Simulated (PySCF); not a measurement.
**C$_{4}$H$_{11}$AlO (AlEt2(OH)): density, localisation and related maps**

Input

```
{"job": {"kind": "uv", "xc": "CAM-B3LYP", "basis": "def2-SVPD", "ip": false, "nstates": 15}, "charge": 0, "multiplicity": 1}
Al    -0.131499    -0.129068    -0.064196
C      1.816588    -0.273702     0.162175
C      2.424004    -1.666997     0.001170
H      2.073160     0.146749     1.153033
H      2.281099     0.430833    -0.554697
H      3.519672    -1.669482     0.127477
H      2.018254    -2.379105     0.738729
H      2.219405    -2.091118    -0.995974
C     -1.139474     1.521944     0.238919
C     -2.641577     1.469795    -0.039673
H     -0.662490     2.321764    -0.359429
H     -0.953203     1.827653     1.286860
H     -3.140013     2.431536     0.168496
H     -2.852190     1.214898    -1.090234
H     -3.143009     0.703097     0.571388
O     -1.041090    -1.495371    -0.554362
H     -0.676156    -2.364034    -0.729443
```

Run with:

```sh
OMP_NUM_THREADS=1 python probes_run.py task.json out
```

Geometry: PBE0-D3(BJ)/def2-SVP.

Theory: PySCF 2.14.0, CAM-B3LYP/def2-SVPD, SCF density, gas phase.

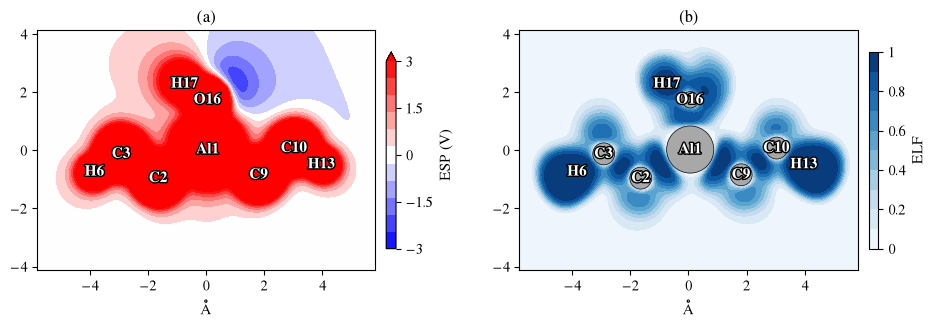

Figure 1. (a) molecular electrostatic potential; (b) electron localisation function on the plane of atoms C9, Al1 and O16. Grey discs cover the atomic cores in the ELF map.

Q: What does the map show?

A:
- The section cuts through Al, C, H and O sites.
- C–C (1.53 Å): the ELF peaks at about 0.95 between the atoms: a covalent bond.
- Al–O (1.71 Å): the ELF peaks at about 0.85 in the valence shell of O, 0.6 Å from its nucleus, and is about 0.40 at the midpoint.
- C–Al (1.96 Å): the ELF peaks at about 0.95 between the atoms; a polar covalent bond.
- O–H (0.96 Å): the ELF climbs to about 1 towards the hydrogen, as it does in any bond to H; a covalent bond by its length.
- C–H (1.10 Å): the ELF climbs to about 1 towards the hydrogen: an ordinary covalent bond to hydrogen.
- The ELF also peaks beside O16, away from the bonds: lone-pair regions.
- In this plane, outside the dense part of the molecule, the potential is most negative (−2.3 V) near O16.

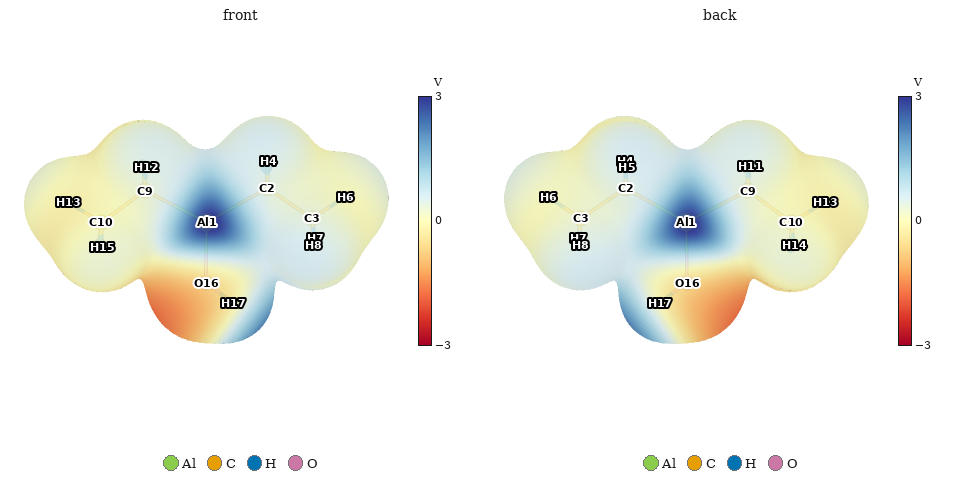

Figure 2. The molecular electrostatic potential painted on the density surface at 0.002 e/bohr³, seen from the front and from behind; the colour scale runs from red (negative) to blue (positive).

Q: Which sites attract a positive test charge, and which a negative one?

A: A positive charge is drawn to the negative regions and a negative charge to the positive ones. The most negative region (about −1.7 V, or −39 kcal/mol for a unit charge) lies over O16, the most positive (about +2.9 V, or +67 kcal/mol for a unit charge) over Al1. O16 is a likely acceptor of a hydrogen bond.

Q: What dipole moment does the calculation give?

A: Its dipole moment is 1.40 D.

Time and hardware: the TDDFT CAM-B3LYP/def2-SVPD run behind this (17 atoms in its input) took 2.4 min on one thread of Intel Xeon at 2.5 GHz, with a peak memory of 1 GiB. The host was shared with other jobs, which can slow a run.
